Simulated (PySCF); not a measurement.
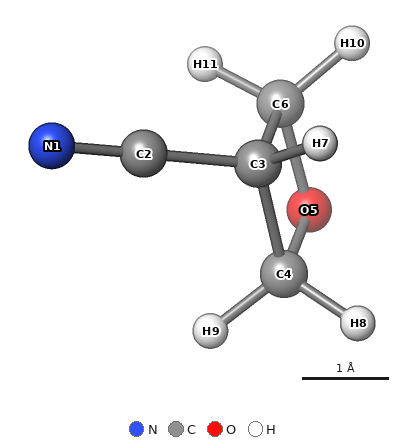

**Figure 1.** The input geometry (ball-and-stick view, seen at a tilt; atoms are numbered from 1 in the order of the input). Bond lengths as drawn: C–C 1.43 to 1.54 Å, C–H 1.09 Å, C–N 1.14 Å and C–O 1.43 Å.

**Excited-state calculation, with input and output: C4H5NO**

- system: C4H5NO
- method: TDA SCAN/def2-SVPD, vertical, gas phase, core orbitals frozen in the response (PySCF 2.14.0)

The run did not end well. The geometry comes from this level: GFN2-xTB.

**What the program printed**
```
final grid: 93896 points
cycle   1  E = -284.9171652974  dE =  7.487e-01  |g| = 6.902e-01  |ddm| = 4.730e+00
cycle   2  E = -284.5135151617  dE =  4.037e-01  |g| = 1.519e+00  |ddm| = 3.345e+00
SCF not converged, last energy = -284.5135151617
```

This output came from the following input.

**Input file**
```
{"job": {"kind": "uv", "xc": "SCAN", "basis": "def2-SVPD", "nstates": 6, "ntriplets": 5, "tda": true, "scf": {"max_cycle": 2}}, "charge": 0, "multiplicity": 1}
N     -0.070629     2.706688     0.693268
C     -0.039582     1.564288     0.664135
C      0.001954     0.131817     0.596537
C     -1.019535    -0.526561    -0.351936
O      0.021582    -1.095246    -1.143178
C      1.042172    -0.464280    -0.372667
H      0.026005    -0.287437     1.603807
H     -1.657770    -1.289312     0.100857
H     -1.631266     0.176326    -0.925804
H      1.733338    -1.187845     0.066683
H      1.599155     0.274232    -0.957666
```

The first line tells a small driver script what to run in PySCF; the rest is the geometry in Å.

Command:
```bash
OMP_NUM_THREADS=1 python <driver script> task.json out
```

**Outcome**

- outcome: not converged
- total energy: −284.513515 hartree
- HOMO: −3.37 eV
- LUMO: 0.11 eV
- dipole moment: 1.61 D
- hardware: 1 CPU thread, shared host
- wall time: 6.4 s
- peak memory: 0.5 GiB

**Diagnosis**

Some settings of this run were drawn to be unusual or wrong. The run did not converge. At least one of its steps failed, so the values that rest on that step are not results.

Hardware used: one thread of Arm Neoverse V1. The machine was shared with other jobs.
